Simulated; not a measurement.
# Bands of 2H-MoTe₂ 3 layers, 2H (AA') along high-symmetry lines in an electric field

2H-MoTe₂ 3 layers, 2H (AA'); a = 3.499 Å in the plane. Calculated with the PBE functional (a plane-wave cutoff of 420 eV and 18 × 18 × 1 k-points). The field stands at right angles to the layer. Each panel has its zero at its own valence-band top.

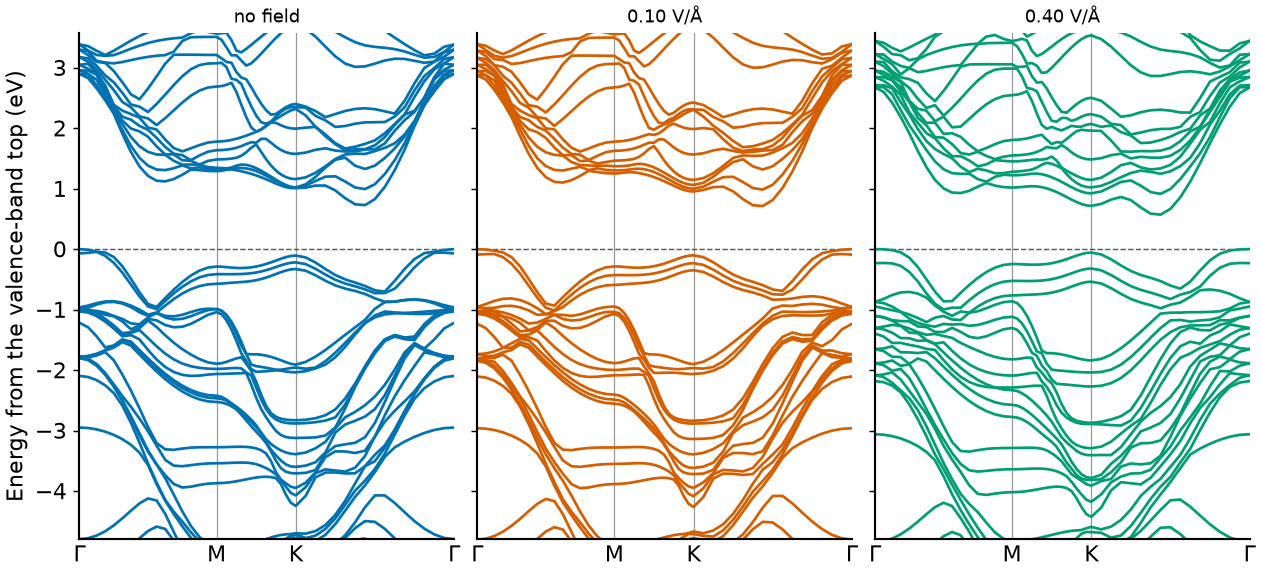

| field | gap on the path (eV) | smallest vertical gap (eV) | valence top | conduction bottom |
| --- | --- | --- | --- | --- |
| no field | 0.73 | 1.11 | Γ | between K and Γ (about 44 % of the way from K) |
| 0.10 V/Å | 0.71 | 1.06 | Γ | between K and Γ (about 44 % of the way from K) |
| 0.40 V/Å | 0.57 | 0.77 | Γ | between K and Γ (about 44 % of the way from K) |

The gap on this path is largest with no field, 0.73 eV, and smallest with 0.40 V/Å, 0.57 eV. Spin–orbit coupling is left out.

What the underlying runs cost (PBE-D3(BJ), Te2Mo, 9 atoms, k-mesh 18×18×1, cutoff 420 eV), all on 4 threads of Arm Neoverse V2, shared host:

| run | runs | wall time |
| --- | --- | --- |
| SCF, bands and DOS | 1 | 73 s |
| SCF and bands | 2 | 81 s each |
